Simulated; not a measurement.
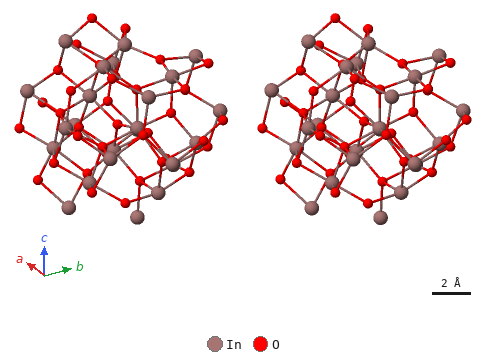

Two geometries of a defect cell of composition In$_{31}$O$_{48}$, drawn at one scale. One is the start of a relaxation, the other its converged end. A ball-and-stick model of the atoms within 5.8 Å of the atom that moves most (axes of the cell of the calculation (origin shifted)), seen from a free direction.

Method: DFT, PBEsol, PAW, plane waves. Settings: plane-wave cutoff 420 eV; k-point mesh 1 × 1 × 1; mesh shifted by (0.25, 0.25, 0.25); collinear spin; atoms relaxed in a fixed cell; force threshold 0.03 eV/Å; at most 80 steps.

**Which one is relaxed?**

The left one is the relaxed one. The atom that moves furthest is an O atom (0.27 Å along [2 −2 −3]). Largest moves by element: O 0.27 Å, In 0.08 Å. The lattice vectors keep their values. Near-neighbour distances that change, for instance: In–O 2.274 → 2.127 Å, In–O 2.199 → 2.086 Å, In–O 2.243 → 2.131 Å, In–O 2.129 → 2.214 Å. Among the angles between lasting bonds that change: O–In–O 79.4° → 92.4°, O–In–O 79.6° → 92.2°, O–In–O 166.7° → 156.9°. After 4 geometry steps the energy has fallen by 1.100 eV per cell of the calculation. The largest force component goes from 1.3 to 0.019 eV/Å.

Timing: the PBEsol relaxation behind this (79 atoms in its input) took 16 s of wall time on one NVIDIA GB300 GPU, with 8 threads of Arm Neoverse V2. The command was `dft run in.yaml --threads 8 --pin off --max-ram 118750MiB --runs-dir r --events-out ev --progress --plain --backend cuda --devices 0,`. The host was shared, and the program was a development build.
